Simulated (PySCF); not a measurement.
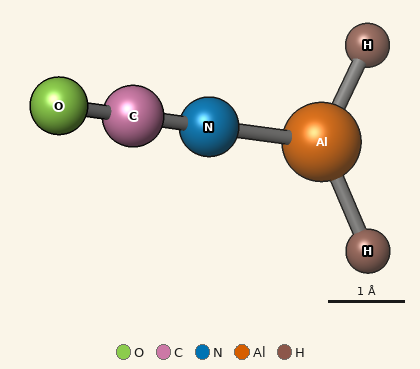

Fig. 1: The structure (ball-and-stick view, seen at a tilt). Sticks mark near contacts.

## Excited-state calculation, with input and output: CH₂AlNO

The run: excited-state calculation of CH₂AlNO, SMILES O=C=[N][AlH2]. Method and program: TDA (PBE)/aug-cc-pVDZ, RKS (PySCF 2.14.0).

The geometry comes from this level: PBE0-D4/def2-TZVP.

Input (run.py):
```python
# O=C=[N][AlH2]
from pyscf import gto, dft, tdscf

mol = gto.Mole()
mol.atom = [
    ('O', (1.702300, -2.146700, 0.966300)),
    ('C', (1.019700, -1.287700, 0.572500)),
    ('N', (0.319600, -0.406900, 0.168300)),
    ('Al', (-0.716100, 0.900800, -0.422500)),
    ('H', (-1.263800, 0.785800, -1.894800)),
    ('H', (-1.019700, 2.090500, 0.564100)),
]
mol.max_memory = 1860
mol.charge = 0
mol.verbose = 3
mol.basis = 'aug-cc-pvdz'
mol.build()

myscf = dft.RKS(mol, xc='pbe')
myscf.grids.level = 1
myscf.conv_tol = 1e-10
myscf.kernel()
if not myscf.converged:
    myscf = myscf.newton().run(myscf.mo_coeff, myscf.mo_occ)

e_final = myscf.e_tot
print('E(%s) = %.9f' % ('PBE', e_final))

td = tdscf.TDA(myscf)
td.nstates = 3
td.kernel()
td.analyze()
roots = td.e * 27.211386
osc = td.oscillator_strength()
print('state   eV      nm      f')
for i, (w, f) in enumerate(zip(roots, osc), 1):
    print('%3d %9.4f %8.1f %9.5f' % (i, w, 1239.842 / w, f))
```

Machine: 1 thread of Arm Neoverse V1, 24 GiB of memory available, shared host.

Launch command:
```bash
OMP_NUM_THREADS=1 python run.py
```

Log:
```
converged SCF energy = -411.444432329803
E(PBE) = -411.444432330
Excitation energies (eV)
[4.47784532 5.46532193 5.57695679]

** Singlet excitation energies and oscillator strengths **
state   eV      nm      f
  1    4.4778    276.9   0.00000
  2    5.4653    226.9   0.12467
  3    5.5770    222.3   0.00000
```

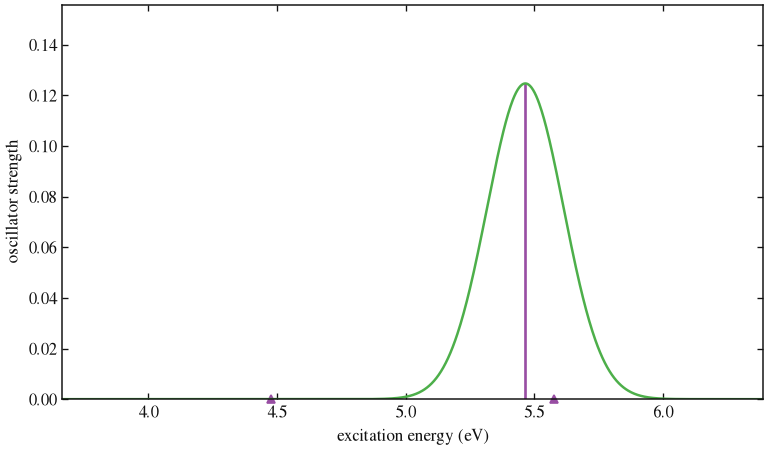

Fig. 2: Computed excitations as sticks (degenerate states added up, dark ones marked on the axis), with a Gaussian envelope of 0.35 eV full width at half maximum, scaled to the tallest. Of the 3 states the lowest lies at 4.48 eV (f = 0.000); the strongest line is at 5.47 eV, or 227 nm (f = 0.125).

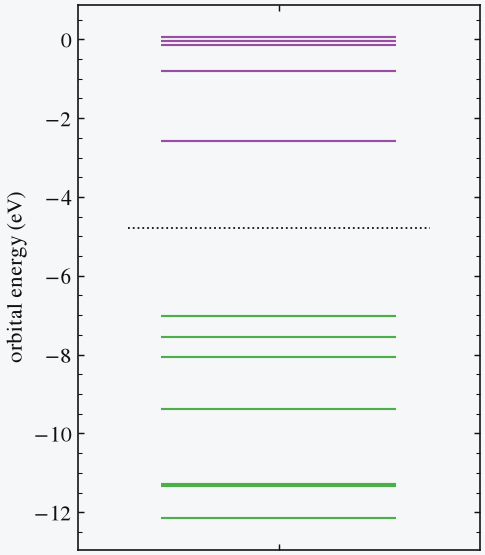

Fig. 3: Orbital energies near the frontier; the dotted line parts filled from empty levels, and levels within 0.02 eV of each other stand side by side. Highest filled −7.01 eV, lowest empty −2.58 eV, 4.43 eV apart.

Key numbers:

```csv
quantity,value
outcome,converged
total energy,−411.444432 hartree
basis functions,114
HOMO,−7.01 eV
LUMO,−2.58 eV
dipole moment,2.00 D
lowest excitation,4.48 eV
wall time,20 s
peak memory,0.44 GiB
```
